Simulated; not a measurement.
**K (hP4 type): how the settings move a single-point run**

Question: which choices in the input matter for K (hP4 type)?

Method: reference: DFT, PBE, all-electron PAW with datasets made for the crystal, scalar-relativistic.

**1. The structure to begin with**

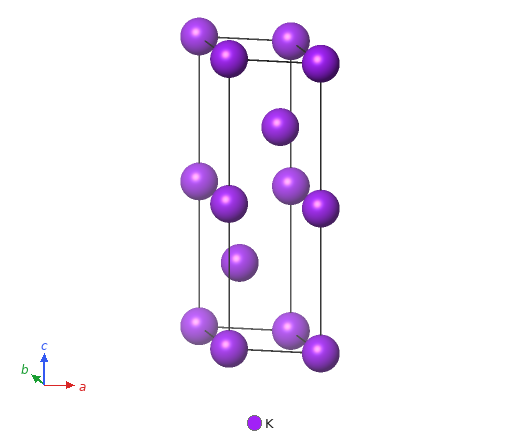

Start, viewed slightly off an axis; potassium purple. Atoms on the faces are drawn again on the opposite ones.

As a file:

```cif
data_structure
_symmetry_space_group_name_H-M 'P6_3/mmc'
_symmetry_Int_Tables_number 194
_cell_length_a 4.7488
_cell_length_b 4.7488
_cell_length_c 15.2081
_cell_angle_alpha 90.000
_cell_angle_beta 90.000
_cell_angle_gamma 120.000
_cell_volume 297.02
loop_
_atom_site_label
_atom_site_type_symbol
_atom_site_symmetry_multiplicity
_atom_site_Wyckoff_symbol
_atom_site_fract_x
_atom_site_fract_y
_atom_site_fract_z
_atom_site_occupancy
K1 K 2 a 0.00000 0.00000 0.00000 1
K2 K 2 c 0.33333 0.66667 0.25000 1
```

**2. The reference run**

Input file input.yaml:

```yaml
crystal:
  lattice:
    - [4.7488495608, 0.0, 0.0]
    - [-2.3744247804, 4.1126243584, 0.0]
    - [0.0, 0.0, 15.2080558891]
  atoms:
    - { symbol: K, position: [0.0, 0.0, 0.0] }
    - { symbol: K, position: [0.0, 0.0, 0.5] }
    - { symbol: K, position: [0.3333333333, 0.6666666667, 0.25] }
    - { symbol: K, position: [0.6666666667, 0.3333333333, 0.75] }
kpoints:
  mp_grid: { grid: [6, 6, 4] }
scf:
  occupations: { method: fermi_dirac, width: 0.1 }
hamiltonian:
  xc: pbe
  pseudopotentials: { kind: all_electron, datasets: crystal }
output:
  forces: true
  stress: true
  eigenvalues: true
```

Launch:

```sh
dft run input.yaml --threads 1 --pin off --max-ram 3072MiB --backend cpu --events-out ev --progress --plain --runs-dir out
```

From the output:

```text
[...]
Basis set: ecut = 180 eV, 1617 PW (Γ), exchange–correlation on 48×48×144 points (8 copies of the dense FFT grid, shifted against one another)
[...]
k-points: 21 of 144
[...]
SCF iter   1: F=—  HF=-65538.516091 eV  |F-HF|=—  |Δ(HF+E_count)|=         —  Δρ=3.28e-3  dr2=7.32e-2  ethr=1.99e-4  ⟨swp⟩=11.7  Hψ=4311  notcnv=2
preconditioner: auto → Kerker (q_TF=auto, 1.919 Å⁻¹)  [metal: Δε(μ)=0.085 eV  Ē_g=2.584 eV  σ=0.100 eV  W_gap=0.21  n_scr=38 (ndim 8)  ℏωp=4.3 eV  f_vac=0.000  D(μ)=3.29/eV (n_scr^D=6)]
SCF iter   2: F=—  HF=-65538.503068 eV  |F-HF|=—  |Δ(HF+E_count)|=   1.30e-2  Δρ=1.93e-3  dr2=3.47e-2  ethr=1.99e-4  ⟨swp⟩=2.3  Hψ=984  notcnv=0
[...]
SCF iter   9: F=—  HF=-65538.504692 eV  |F-HF|=—  |Δ(HF+E_count)|=   1.21e-5  Δρ=1.30e-5  dr2=1.26e-7  ethr=2.65e-10  ⟨swp⟩=4.2  Hψ=1557  notcnv=0
SCF iter  10: F=-65538.504693 eV  HF=-65538.504693 eV  |F-HF|=4.88e-8  |Δ(HF+E_count)|=   1.22e-7  Δρ=5.99e-6  dr2=6.35e-8  ethr=2.65e-10  ⟨swp⟩=3.0  Hψ=1040  notcnv=0
[...]
SCF converged after 10 iterations
Free energy (F): -65538.504693 eV
[...]
E sigma→0 (E₀):  -65538.449741 eV
[...]
Fermi energy:    1.888363 eV
[...]
  P = ⅓ Tr σ = 0.0055 GPa (0.055 kbar)
[...]
```

Run time: 16 s. Hardware: 1 thread of Arm Neoverse V1, shared host; peak memory 0.49 GiB.

**3. Changed: preconditioner kerker_dos**

input.yaml, as its differences from that of step 2:

```diff
@@ -14,2 +14,3 @@
   occupations: { method: fermi_dirac, width: 0.1 }
+  mixing: { preconditioner: kerker_dos }
 hamiltonian:
```

Launch:

```sh
dft run input.yaml --threads 1 --pin off --max-ram 3072MiB --backend cpu --events-out ev --progress --plain --runs-dir out
```

Standard output (excerpt; [...] marks lines left out):

```text
[...]
band count auto-derived: 26 (N_el = 36.0; filled up to band 18; 22 by the electrons, moments and atoms)
[...]
Pseudopotentials: kind: all_electron
Pseudopotential: K, paw, valence charge 9, recommended cutoff 180 eV (normal), Koelling and Harmon's equation, gaussian nucleus
Functional definition: PBE
[...]
Crystal: 4 atoms, lattice volume = 297.017 Å³
Basis set: ecut = 180 eV, 1617 PW (Γ), exchange–correlation on 48×48×144 points (8 copies of the dense FFT grid, shifted against one another)
Bands: 26, of which v1, the nominal top of the filled ones, is band 18 counted from 1 (17 counted from 0)
Symmetry: 24 space group operations
Space group: P63/mmc (ITA 194), of the structure as read, at distance tolerance 6.7e-5 Å
k-points: 21 of 144
[...]
SCF iter   1: F=—  HF=-65538.516091 eV  |F-HF|=—  |Δ(HF+E_count)|=         —  Δρ=3.28e-3  dr2=7.32e-2  ethr=1.99e-4  ⟨swp⟩=11.7  Hψ=4311  notcnv=2
[...]
SCF iter   9: F=-65538.504693 eV  HF=-65538.504693 eV  |F-HF|=1.21e-8  |Δ(HF+E_count)|=   7.62e-8  Δρ=2.16e-6  dr2=1.62e-8  ethr=6.87e-11  ⟨swp⟩=3.2  Hψ=1392  notcnv=0
[...]
SCF converged after 9 iterations
Free energy (F): -65538.504693 eV
[...]
E sigma→0 (E₀):  -65538.449741 eV
Entropy (-TS):   -0.109903 eV (-27.476 meV/atom)
Past the cutoff: the bands carry plane waves up to 1.75 times it, of which those up to 1.5 times it add -0.000280 eV an atom, each by itself; the spheres take 0.000721 eV an atom off the energy for waves past 1.75 times it
By the cutoff:   a pressure is off by up to 0.006 GPa (1.2 times the spheres' own share and the shells' term, over an atom's volume, and 0.004 GPa: a bound that held against runs at twice the plane waves)
Past the cutoffs: a stress includes 0.0007 GPa for waves and charges beyond them, in addition to the slope of what the spheres take
In the spheres:  the bands' charges fall short by 1.2e-6 e at most (sound up to 1e-3)
Fermi energy:    1.888348 eV
[...]
  The terms above E_closure are by the made datasets' own strengths, without shells solved beside the bands.
--- Forces (eV/Å), atoms counted from 1 ---
  atom   1  K      0.00000000     0.00000000     0.00000000
  atom   2  K      0.00000000    -0.00000000     0.00000000
  atom   3  K     -0.00000000    -0.00000000    -0.00000000
  atom   4  K      0.00000000     0.00000000     0.00000000
[...]
--- Stress (GPa, compression-positive) ---
        0.004955       0.000000      -0.000000
        0.000000       0.004955      -0.000000
       -0.000000      -0.000000       0.006801
  P = ⅓ Tr σ = 0.0056 GPa (0.056 kbar)
--- Band table (eV; the first three rows and the last of 21) ---
  k-point 0: bands = ["-30.2296", "-30.2279", "-30.2273", "-30.2257", "-13.7489", "-13.7160", "-13.7148", "-13.6917", "-13.6917", "-13.6868", "-13.6868", "-13.6866", "-13.6866", "-13.6817", "-13.6817", "-13.6813", "-0.2440", "0.4834", "0.4839", "2.2805", "2.5074", "4.7118", "4.7255"]
[...]
```

Run time: 15 s. Hardware: 1 thread of Arm Neoverse V1, shared host; peak memory 0.49 GiB.

Same state: the changed mixing leaves the energy within 0.5 meV/atom. Cost: 9 SCF cycles against 10.

**4. Side by side**

```
                         run     ending  energy change  pressure (GPa)  gap (eV)  force (eV/Å)  cycles  time
                   reference  converged              0             0.0      0.00          0.00      10  16 s
1: preconditioner kerker_dos  converged   0.0 meV/atom             0.0      0.00          0.00       9  15 s
```

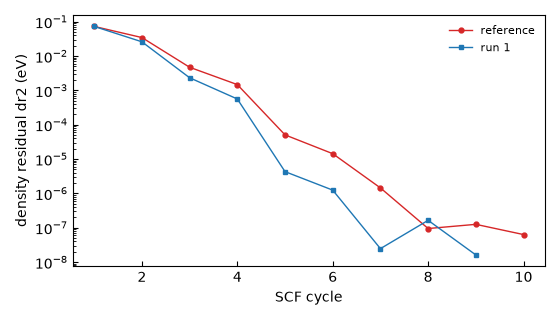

Residual by cycle in the longest SCF loop of each run; runs are numbered as in the table.

**Reading.** Same state: the changed mixing leaves the energy within 0.5 meV/atom. Cost: 9 SCF cycles against 10.
